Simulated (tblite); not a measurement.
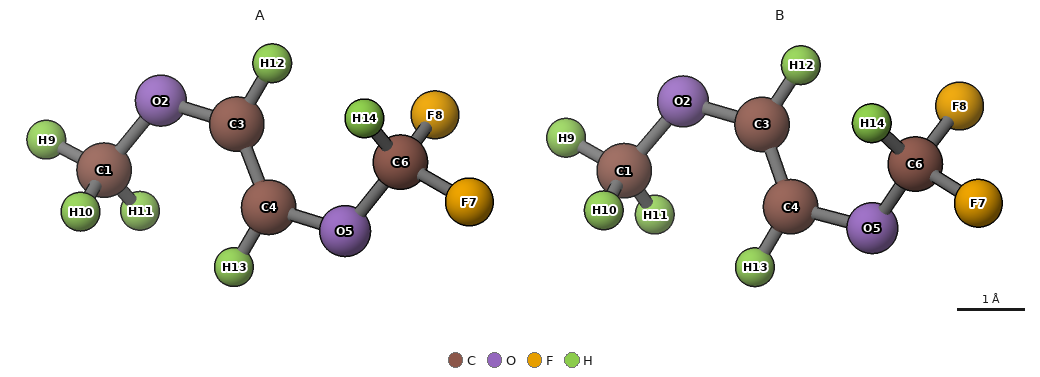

Two geometries of C4H6F2O2, drawn at one scale. One is the start of a relaxation, the other its converged end. The picture is a ball-and-stick view, seen at a tilt.

All numbers below come from GFN2-xTB geometry optimisation, gas phase in tblite 0.8.0. 

Which one is relaxed?

Answer. Structure B is the relaxed one. The largest move after the best rigid fit is that of F8, 0.25 Å. By element the largest moves are F 0.25 Å, H 0.23 Å, O 0.22 Å, C 0.14 Å. Some distances before and after: O5–C6 1.420 → 1.344 Å, C3–C4 1.358 → 1.329 Å, C4–O5 1.367 → 1.391 Å, C1–O2 1.426 → 1.410 Å. Bond angles that change, for instance: F8–C6–H14 110.9° → 106.8°, O5–C6–F8 109.2° → 112.4°, C3–C4–O5 128.5° → 125.4°. Over 59 geometry steps the energy falls by 16.0 kJ/mol.

Timing: the GFN2-xTB geometry optimisation behind this (14 atoms in its input) took 0.24 s on one thread of Intel Xeon 6975P-C, with a peak memory of 0.18 GiB. The host was shared with other jobs.
